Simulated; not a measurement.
## Molecular dynamics of GaNH₃ClO (part 1 of 4)

GaNH₃ClO, computed with RKS PBE0/def2-SVP.

It belongs to a series of runs on one base structure; here: dynamics from the start. Figures and captions count atoms from 1; the log counts them from 0 in places.

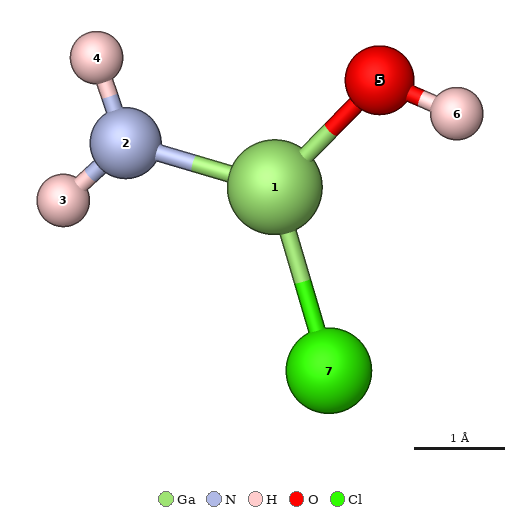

**Figure 1.** The input geometry (ball-and-stick view, seen at a tilt; atoms are numbered from 1 in the order of the input). Sticks mark near contacts. Bond lengths as drawn: Cl–Ga 2.15 Å, Ga–N 1.79 Å, Ga–O 1.77 Å, H–N 1.01 Å and H–O 0.96 Å.

Key numbers:

| quantity | value |
| --- | --- |
| outcome | finished |
| mean temperature over the second half | 495 K |
| trajectory | 100 steps, 100 fs |
| ensemble | nvt_langevin |
| temperature in the input | 500.0 K |
| time step | 1.0 fs |
| potential energy (last step) | −68460.8671 eV |
| mean-field energy (last step) | −68460.8671 eV |
| largest force (length of the vector) (last step) | 2.676 eV/Å |
| hardware | 2 threads of Arm Neoverse N1, 24 GiB of memory available, shared host |
| wall time | 6.4 min (CPU time 12 min) |
| peak memory | 0.2 GiB |

Notes:

So short a trajectory is not equilibrated. The logged temperature at the start can lie below the typed one, since it is counted over all degrees of freedom.

Input:
```yaml
crystal:
  periodic: [false, false, false]
  atoms:
    - { symbol: Ga, position_ang: [0.07948, -0.174646, 0.156056] }
    - { symbol: "N", position_ang: [-0.044542, 0.033566, 1.929636] }
    - { symbol: H, position_ang: [-0.922377, 0.155179, 2.416] }
    - { symbol: H, position_ang: [0.761082, 0.075517, 2.539637] }
    - { symbol: O, position_ang: [1.66358, -0.354504, -0.621542] }
    - { symbol: H, position_ang: [1.614672, -0.467913, -1.576079] }
    - { symbol: Cl, position_ang: [-1.691596, -0.2191, -1.058608] }
basis:
  gaussian: { orbitals: def2-SVP }
hamiltonian:
  xc: pbe0
md:
  timestep: 1.0
  n_steps: 100
  ensemble: nvt_langevin
  temperature: 500.0
  initial_velocities: maxwell_boltzmann
  seed: 237717
  friction: 0.01
```

Run as:
```bash
dft run input.yaml --threads 2 --pin off --max-ram 3072MiB --backend cpu --events-out ev --progress --plain --runs-dir out
```

What the program printed:
```
Engine: dft, aarch64-unknown-linux-gnu
Functional definition: PBE0
  parameter a = 0.25
  parameter kappa = 0.804
  parameter beta = 0.06672455060314922
  exchange = (1 - a)*pbe_x(kappa = kappa, mu = beta*pi^2/3) + a*exact_x
  correlation = pbe_c(beta = beta)
964 factors; integrals over basis functions are off by at most 3.3e-4 eV
mean field evaluation 1: about -68451.3089 eV, gradient 7.3e1 eV
mean field evaluation 2: about -68429.9887 eV, gradient 1.2e2 eV
mean field evaluation 4: about -68461.1565 eV, gradient 5.9e0 eV
mean field evaluation 8: about -68461.2435 eV, gradient 2.7e-1 eV
mean field evaluation 16: about -68461.2437 eV, gradient 2.6e-5 eV
mean field -68461.24368771 eV, -2515.9043008256 hartree, gradient 2.6e-5 eV, S^2 0.000000; 0 other end points of the search recorded, 0 dependent functions left out
the calculation of the forces begins
reference -68461.24371370 eV, -2515.9043017810 hartree; 33, 33 occupied and 60, 60 virtual orbitals, 964 factors
md step     0: t =     0.00 fs  T =   428.6 K  F+E_penalty+E_count = -68461.24368771 eV  E_kin = 0.387780 eV  (27 SCF iters)
these checks for a lower state are left out or cut short: starts, cluster_reference, orbital_swaps, neighbouring_geometries, increment
964 factors; integrals over basis functions are off by at most 3.1e-4 eV
mean field -68461.21147533 eV, -2515.9031170427 hartree, gradient 6.3e-6 eV, S^2 0.000000; 0 other end points of the search recorded, 0 dependent functions left out
the calculation of the forces begins
reference -68461.21150142 eV, -2515.9031180013 hartree; 33, 33 occupied and 60, 60 virtual orbitals, 964 factors
md step     1: t =     1.00 fs  T =   400.0 K  F+E_penalty+E_count = -68461.21147533 eV  E_kin = 0.361965 eV  (30 SCF iters)
[... from here on the SCF iterations and repeated set-up lines of each step are left out, up to the last step ...]
md step     2: t =     2.00 fs  T =   326.6 K  F+E_penalty+E_count = -68461.16594647 eV  E_kin = 0.295550 eV  (30 SCF iters)
md step     3: t =     3.00 fs  T =   303.0 K  F+E_penalty+E_count = -68461.15941049 eV  E_kin = 0.274182 eV  (30 SCF iters)
md step     4: t =     4.00 fs  T =   290.9 K  F+E_penalty+E_count = -68461.16868616 eV  E_kin = 0.263191 eV  (30 SCF iters)
md step     5: t =     5.00 fs  T =   238.9 K  F+E_penalty+E_count = -68461.14086424 eV  E_kin = 0.216130 eV  (30 SCF iters)
md step     6: t =     6.00 fs  T =   164.9 K  F+E_penalty+E_count = -68461.09851716 eV  E_kin = 0.149174 eV  (30 SCF iters)
md step     7: t =     7.00 fs  T =   158.5 K  F+E_penalty+E_count = -68461.10662512 eV  E_kin = 0.143441 eV  (30 SCF iters)
md step     8: t =     8.00 fs  T =   187.8 K  F+E_penalty+E_count = -68461.12781664 eV  E_kin = 0.169929 eV  (29 SCF iters)
md step     9: t =     9.00 fs  T =   174.4 K  F+E_penalty+E_count = -68461.12317381 eV  E_kin = 0.157758 eV  (29 SCF iters)
md step    10: t =    10.00 fs  T =   192.8 K  F+E_penalty+E_count = -68461.11661094 eV  E_kin = 0.174440 eV  (30 SCF iters)
md step    11: t =    11.00 fs  T =   226.4 K  F+E_penalty+E_count = -68461.13181040 eV  E_kin = 0.204861 eV  (30 SCF iters)
md step    12: t =    12.00 fs  T =   302.9 K  F+E_penalty+E_count = -68461.16712618 eV  E_kin = 0.274063 eV  (30 SCF iters)
md step    13: t =    13.00 fs  T =   343.4 K  F+E_penalty+E_count = -68461.17622264 eV  E_kin = 0.310706 eV  (30 SCF iters)
md step    14: t =    14.00 fs  T =   330.8 K  F+E_penalty+E_count = -68461.13886668 eV  E_kin = 0.299340 eV  (30 SCF iters)
md step    15: t =    15.00 fs  T =   296.6 K  F+E_penalty+E_count = -68461.11349561 eV  E_kin = 0.268397 eV  (29 SCF iters)
md step    16: t =    16.00 fs  T =   334.2 K  F+E_penalty+E_count = -68461.12537211 eV  E_kin = 0.302376 eV  (30 SCF iters)
md step    17: t =    17.00 fs  T =   335.0 K  F+E_penalty+E_count = -68461.10257589 eV  E_kin = 0.303152 eV  (30 SCF iters)
md step    18: t =    18.00 fs  T =   294.8 K  F+E_penalty+E_count = -68461.06118515 eV  E_kin = 0.266765 eV  (28 SCF iters)
md step    19: t =    19.00 fs  T =   287.8 K  F+E_penalty+E_count = -68461.07164845 eV  E_kin = 0.260389 eV  (30 SCF iters)
md step    20: t =    20.00 fs  T =   358.7 K  F+E_penalty+E_count = -68461.12841131 eV  E_kin = 0.324563 eV  (30 SCF iters)
md step    21: t =    21.00 fs  T =   422.8 K  F+E_penalty+E_count = -68461.15644514 eV  E_kin = 0.382517 eV  (30 SCF iters)
md step    22: t =    22.00 fs  T =   370.6 K  F+E_penalty+E_count = -68461.13039998 eV  E_kin = 0.335349 eV  (30 SCF iters)
md step    23: t =    23.00 fs  T =   399.0 K  F+E_penalty+E_count = -68461.13896685 eV  E_kin = 0.361026 eV  (30 SCF iters)
md step    24: t =    24.00 fs  T =   459.4 K  F+E_penalty+E_count = -68461.18041066 eV  E_kin = 0.415679 eV  (30 SCF iters)
md step    25: t =    25.00 fs  T =   438.8 K  F+E_penalty+E_count = -68461.16737474 eV  E_kin = 0.396995 eV  (26 SCF iters)
md step    26: t =    26.00 fs  T =   359.1 K  F+E_penalty+E_count = -68461.10205101 eV  E_kin = 0.324960 eV  (29 SCF iters)
md step    27: t =    27.00 fs  T =   308.2 K  F+E_penalty+E_count = -68461.05048177 eV  E_kin = 0.278866 eV  (29 SCF iters)
md step    28: t =    28.00 fs  T =   312.9 K  F+E_penalty+E_count = -68461.05359392 eV  E_kin = 0.283089 eV  (29 SCF iters)
md step    29: t =    29.00 fs  T =   347.1 K  F+E_penalty+E_count = -68461.08048258 eV  E_kin = 0.314018 eV  (30 SCF iters)
md step    30: t =    30.00 fs  T =   313.4 K  F+E_penalty+E_count = -68461.04886263 eV  E_kin = 0.283534 eV  (30 SCF iters)
md step    31: t =    31.00 fs  T =   303.9 K  F+E_penalty+E_count = -68461.00714024 eV  E_kin = 0.274940 eV  (27 SCF iters)
md step    32: t =    32.00 fs  T =   354.9 K  F+E_penalty+E_count = -68461.06276113 eV  E_kin = 0.321096 eV  (27 SCF iters)
md step    33: t =    33.00 fs  T =   417.8 K  F+E_penalty+E_count = -68461.10259522 eV  E_kin = 0.377990 eV  (30 SCF iters)
md step    34: t =    34.00 fs  T =   338.6 K  F+E_penalty+E_count = -68461.06647124 eV  E_kin = 0.306396 eV  (30 SCF iters)
md step    35: t =    35.00 fs  T =   275.2 K  F+E_penalty+E_count = -68461.02461880 eV  E_kin = 0.249021 eV  (30 SCF iters)
md step    36: t =    36.00 fs  T =   252.3 K  F+E_penalty+E_count = -68461.02019333 eV  E_kin = 0.228250 eV  (30 SCF iters)
md step    37: t =    37.00 fs  T =   289.4 K  F+E_penalty+E_count = -68461.04170137 eV  E_kin = 0.261890 eV  (30 SCF iters)
md step    38: t =    38.00 fs  T =   274.4 K  F+E_penalty+E_count = -68461.02685695 eV  E_kin = 0.248270 eV  (29 SCF iters)
md step    39: t =    39.00 fs  T =   197.1 K  F+E_penalty+E_count = -68460.95443424 eV  E_kin = 0.178342 eV  (27 SCF iters)
md step    40: t =    40.00 fs  T =   181.5 K  F+E_penalty+E_count = -68460.94163181 eV  E_kin = 0.164219 eV  (27 SCF iters)
md step    41: t =    41.00 fs  T =   280.9 K  F+E_penalty+E_count = -68461.01115610 eV  E_kin = 0.254145 eV  (29 SCF iters)
md step    42: t =    42.00 fs  T =   311.5 K  F+E_penalty+E_count = -68461.05001807 eV  E_kin = 0.281891 eV  (30 SCF iters)
md step    43: t =    43.00 fs  T =   277.7 K  F+E_penalty+E_count = -68461.06079483 eV  E_kin = 0.251245 eV  (30 SCF iters)
md step    44: t =    44.00 fs  T =   320.1 K  F+E_penalty+E_count = -68461.07964409 eV  E_kin = 0.289661 eV  (30 SCF iters)
md step    45: t =    45.00 fs  T =   367.5 K  F+E_penalty+E_count = -68461.09466437 eV  E_kin = 0.332566 eV  (30 SCF iters)
md step    46: t =    46.00 fs  T =   368.7 K  F+E_penalty+E_count = -68461.09769507 eV  E_kin = 0.333578 eV  (30 SCF iters)
md step    47: t =    47.00 fs  T =   399.6 K  F+E_penalty+E_count = -68461.07991591 eV  E_kin = 0.361591 eV  (27 SCF iters)
md step    48: t =    48.00 fs  T =   372.0 K  F+E_penalty+E_count = -68461.03839403 eV  E_kin = 0.336572 eV  (27 SCF iters)
md step    49: t =    49.00 fs  T =   336.2 K  F+E_penalty+E_count = -68461.02660460 eV  E_kin = 0.304185 eV  (29 SCF iters)
md step    50: t =    50.00 fs  T =   318.9 K  F+E_penalty+E_count = -68461.03124820 eV  E_kin = 0.288562 eV  (29 SCF iters)
md step    51: t =    51.00 fs  T =   314.7 K  F+E_penalty+E_count = -68461.01484103 eV  E_kin = 0.284785 eV  (30 SCF iters)
md step    52: t =    52.00 fs  T =   302.2 K  F+E_penalty+E_count = -68461.00693290 eV  E_kin = 0.273434 eV  (30 SCF iters)
md step    53: t =    53.00 fs  T =   351.1 K  F+E_penalty+E_count = -68461.03517149 eV  E_kin = 0.317701 eV  (30 SCF iters)
md step    54: t =    54.00 fs  T =   352.6 K  F+E_penalty+E_count = -68461.06884125 eV  E_kin = 0.319054 eV  (30 SCF iters)
md step    55: t =    55.00 fs  T =   304.0 K  F+E_penalty+E_count = -68461.05609725 eV  E_kin = 0.275054 eV  (30 SCF iters)
md step    56: t =    56.00 fs  T =   289.3 K  F+E_penalty+E_count = -68461.01705146 eV  E_kin = 0.261734 eV  (30 SCF iters)
md step    57: t =    57.00 fs  T =   282.3 K  F+E_penalty+E_count = -68460.99987272 eV  E_kin = 0.255402 eV  (29 SCF iters)
md step    58: t =    58.00 fs  T =   304.6 K  F+E_penalty+E_count = -68460.98618958 eV  E_kin = 0.275649 eV  (28 SCF iters)
md step    59: t =    59.00 fs  T =   281.4 K  F+E_penalty+E_count = -68460.95214918 eV  E_kin = 0.254605 eV  (30 SCF iters)
md step    60: t =    60.00 fs  T =   245.1 K  F+E_penalty+E_count = -68460.93431830 eV  E_kin = 0.221770 eV  (30 SCF iters)
md step    61: t =    61.00 fs  T =   296.1 K  F+E_penalty+E_count = -68460.96840867 eV  E_kin = 0.267923 eV  (30 SCF iters)
md step    62: t =    62.00 fs  T =   353.6 K  F+E_penalty+E_count = -68461.00655087 eV  E_kin = 0.319903 eV  (30 SCF iters)
md step    63: t =    63.00 fs  T =   373.3 K  F+E_penalty+E_count = -68461.00116957 eV  E_kin = 0.337783 eV  (30 SCF iters)
md step    64: t =    64.00 fs  T =   375.9 K  F+E_penalty+E_count = -68461.00671177 eV  E_kin = 0.340158 eV  (30 SCF iters)
md step    65: t =    65.00 fs  T =   478.2 K  F+E_penalty+E_count = -68461.07204335 eV  E_kin = 0.432667 eV  (30 SCF iters)
md step    66: t =    66.00 fs  T =   527.8 K  F+E_penalty+E_count = -68461.12138824 eV  E_kin = 0.477560 eV  (30 SCF iters)
md step    67: t =    67.00 fs  T =   520.5 K  F+E_penalty+E_count = -68461.08618985 eV  E_kin = 0.470991 eV  (29 SCF iters)
md step    68: t =    68.00 fs  T =   445.7 K  F+E_penalty+E_count = -68461.01152831 eV  E_kin = 0.403282 eV  (29 SCF iters)
md step    69: t =    69.00 fs  T =   457.4 K  F+E_penalty+E_count = -68460.99695017 eV  E_kin = 0.413860 eV  (29 SCF iters)
md step    70: t =    70.00 fs  T =   489.3 K  F+E_penalty+E_count = -68461.03055402 eV  E_kin = 0.442712 eV  (30 SCF iters)
md step    71: t =    71.00 fs  T =   506.7 K  F+E_penalty+E_count = -68461.03910117 eV  E_kin = 0.458444 eV  (30 SCF iters)
md step    72: t =    72.00 fs  T =   539.9 K  F+E_penalty+E_count = -68461.00604983 eV  E_kin = 0.488500 eV  (30 SCF iters)
md step    73: t =    73.00 fs  T =   562.1 K  F+E_penalty+E_count = -68460.98036401 eV  E_kin = 0.508601 eV  (29 SCF iters)
md step    74: t =    74.00 fs  T =   621.4 K  F+E_penalty+E_count = -68460.99446722 eV  E_kin = 0.562214 eV  (30 SCF iters)
md step    75: t =    75.00 fs  T =   679.1 K  F+E_penalty+E_count = -68460.99197354 eV  E_kin = 0.614433 eV  (30 SCF iters)
md step    76: t =    76.00 fs  T =   604.8 K  F+E_penalty+E_count = -68460.95069106 eV  E_kin = 0.547270 eV  (30 SCF iters)
md step    77: t =    77.00 fs  T =   593.6 K  F+E_penalty+E_count = -68460.90898834 eV  E_kin = 0.537116 eV  (27 SCF iters)
md step    78: t =    78.00 fs  T =   662.0 K  F+E_penalty+E_count = -68460.89458880 eV  E_kin = 0.598950 eV  (30 SCF iters)
md step    79: t =    79.00 fs  T =   583.2 K  F+E_penalty+E_count = -68460.88273438 eV  E_kin = 0.527723 eV  (30 SCF iters)
md step    80: t =    80.00 fs  T =   544.6 K  F+E_penalty+E_count = -68460.84936766 eV  E_kin = 0.492737 eV  (30 SCF iters)
md step    81: t =    81.00 fs  T =   481.0 K  F+E_penalty+E_count = -68460.83189060 eV  E_kin = 0.435224 eV  (30 SCF iters)
md step    82: t =    82.00 fs  T =   479.0 K  F+E_penalty+E_count = -68460.84376353 eV  E_kin = 0.433426 eV  (30 SCF iters)
md step    83: t =    83.00 fs  T =   495.4 K  F+E_penalty+E_count = -68460.85996189 eV  E_kin = 0.448229 eV  (30 SCF iters)
md step    84: t =    84.00 fs  T =   552.1 K  F+E_penalty+E_count = -68460.88609735 eV  E_kin = 0.499522 eV  (30 SCF iters)
md step    85: t =    85.00 fs  T =   537.1 K  F+E_penalty+E_count = -68460.89295815 eV  E_kin = 0.485960 eV  (30 SCF iters)
md step    86: t =    86.00 fs  T =   548.8 K  F+E_penalty+E_count = -68460.90840355 eV  E_kin = 0.496610 eV  (30 SCF iters)
md step    87: t =    87.00 fs  T =   545.7 K  F+E_penalty+E_count = -68460.95005839 eV  E_kin = 0.493786 eV  (30 SCF iters)
md step    88: t =    88.00 fs  T =   634.6 K  F+E_penalty+E_count = -68460.97596492 eV  E_kin = 0.574158 eV  (30 SCF iters)
md step    89: t =    89.00 fs  T =   627.6 K  F+E_penalty+E_count = -68460.96667454 eV  E_kin = 0.567860 eV  (30 SCF iters)
md step    90: t =    90.00 fs  T =   618.0 K  F+E_penalty+E_count = -68460.96251828 eV  E_kin = 0.559156 eV  (30 SCF iters)
md step    91: t =    91.00 fs  T =   587.9 K  F+E_penalty+E_count = -68460.94987399 eV  E_kin = 0.531974 eV  (30 SCF iters)
md step    92: t =    92.00 fs  T =   583.7 K  F+E_penalty+E_count = -68460.94521607 eV  E_kin = 0.528103 eV  (30 SCF iters)
md step    93: t =    93.00 fs  T =   544.9 K  F+E_penalty+E_count = -68460.94839185 eV  E_kin = 0.493058 eV  (30 SCF iters)
md step    94: t =    94.00 fs  T =   628.4 K  F+E_penalty+E_count = -68460.94200146 eV  E_kin = 0.568555 eV  (30 SCF iters)
md step    95: t =    95.00 fs  T =   654.1 K  F+E_penalty+E_count = -68460.93403548 eV  E_kin = 0.591848 eV  (28 SCF iters)
md step    96: t =    96.00 fs  T =   614.1 K  F+E_penalty+E_count = -68460.91437806 eV  E_kin = 0.555662 eV  (30 SCF iters)
md step    97: t =    97.00 fs  T =   612.3 K  F+E_penalty+E_count = -68460.88149710 eV  E_kin = 0.554042 eV  (30 SCF iters)
md step    98: t =    98.00 fs  T =   657.9 K  F+E_penalty+E_count = -68460.91924320 eV  E_kin = 0.595318 eV  (30 SCF iters)
md step    99: t =    99.00 fs  T =   690.4 K  F+E_penalty+E_count = -68460.96762213 eV  E_kin = 0.624657 eV  (30 SCF iters)
these checks for a lower state are left out or cut short: starts, cluster_reference, orbital_swaps, neighbouring_geometries, increment
964 factors; integrals over basis functions are off by at most 3.1e-4 eV
mean field -68460.86708755 eV, -2515.8904610250 hartree, gradient 8.1e-6 eV, S^2 0.000000; 0 other end points of the search recorded, 0 dependent functions left out
the calculation of the forces begins
reference -68460.86711418 eV, -2515.8904620037 hartree; 33, 33 occupied and 60, 60 virtual orbitals, 964 factors
964 factors; integrals over basis functions are off by at most 3.1e-4 eV
mean field evaluation 800: about -68460.8671 eV, gradient 8.0e-3 eV
mean field -68460.86708755 eV, -2515.8904610250 hartree, gradient 8.1e-6 eV, S^2 0.000000; 1 other end points of the search recorded, 0 dependent functions left out
the calculation of the forces begins
reference -68460.86711418 eV, -2515.8904620037 hartree; 33, 33 occupied and 60, 60 virtual orbitals, 964 factors
md step   100: t =   100.00 fs  T =   587.2 K  F+E_penalty+E_count = -68460.86708755 eV  E_kin = 0.531348 eV  (28 SCF iters)
```

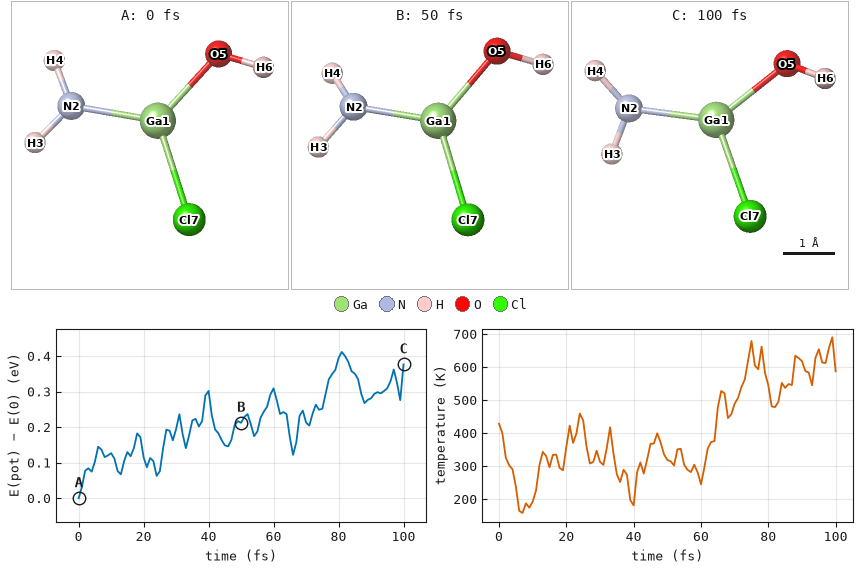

**Figure 2.** Frames of the molecular dynamics (ball-and-stick, seen at a tilt) above the curves, on which the letters mark them. The trajectory kept here has 101 frames over 100 fs. The temperature starts at 429 K, ranges from 159 to 690 K and averages 495 K over the second half. The potential energy ends 0.377 eV above its first value. After an unweighted best fit of the last frame on the first, the root-mean-square displacement is 0.28 Å, and H4 has moved furthest (0.45 Å).

```
Total energy: -68460.86711418 eV, -2515.8904620037 hartree
Atom 0 at     0.097697    -0.124268     0.311510 Å, force     1.034359    -0.220171    -0.589983 eV/Å
Atom 1 at    -0.397340    -0.385580     2.001228 Å, force     1.795868     0.318254    -0.824796 eV/Å
Atom 2 at    -1.359679    -0.286860     1.995565 Å, force    -2.547776    -0.090765     0.813542 eV/Å
Atom 3 at     0.026363    -0.798572     2.807098 Å, force     0.211139    -0.068320     0.293835 eV/Å
Atom 4 at     1.660322     0.227731    -0.453859 Å, force     0.508099    -0.314631    -0.821044 eV/Å
Atom 5 at     1.722719    -0.009233    -1.414215 Å, force    -0.332052     0.372737     1.372946 eV/Å
Atom 6 at    -1.333315    -0.342699    -1.248579 Å, force    -0.669636     0.002896    -0.244500 eV/Å
Dipole moment:    -0.036199    -0.156431     0.349590 e Å
```

Trajectory as extended XYZ (Å, eV, eV/Å), 101 frames, from step=0 to step=100:
```
7
Properties=species:S:1:pos:R:3:forces:R:3 step=0 time_fs=0.0 energy=-68461.24369 temperature=428.6
Ga    0.0795   -0.1746    0.1561    0.0016  -0.0008   0.0000
N    -0.0445    0.0336    1.9296   -0.0030   0.0009   0.0017
H    -0.9224    0.1552    2.4160    0.0019  -0.0001  -0.0004
H     0.7611    0.0755    2.5396    0.0003   0.0001   0.0013
O     1.6636   -0.3545   -0.6215    0.0015  -0.0012  -0.0007
H     1.6147   -0.4679   -1.5761    0.0000   0.0010  -0.0006
Cl   -1.6916   -0.2191   -1.0586   -0.0023  -0.0001  -0.0013
7
Properties=species:S:1:pos:R:3:forces:R:3 step=1 time_fs=1.0 energy=-68461.21148 temperature=400.0
Ga    0.0795   -0.1768    0.1566   -0.0071  -0.0045  -0.1397
N    -0.0497    0.0341    1.9224    0.0591   0.0175   0.2001
H    -0.9245    0.1433    2.4047   -0.3632   0.0231   0.0367
H     0.7230    0.0711    2.5702    0.2376  -0.0228  -0.0771
O     1.6644   -0.3486   -0.6126    0.0980  -0.1781  -1.5418
H     1.6342   -0.4560   -1.6003   -0.0091   0.1671   1.5249
Cl   -1.6893   -0.2176   -1.0602   -0.0153  -0.0023  -0.0032
```
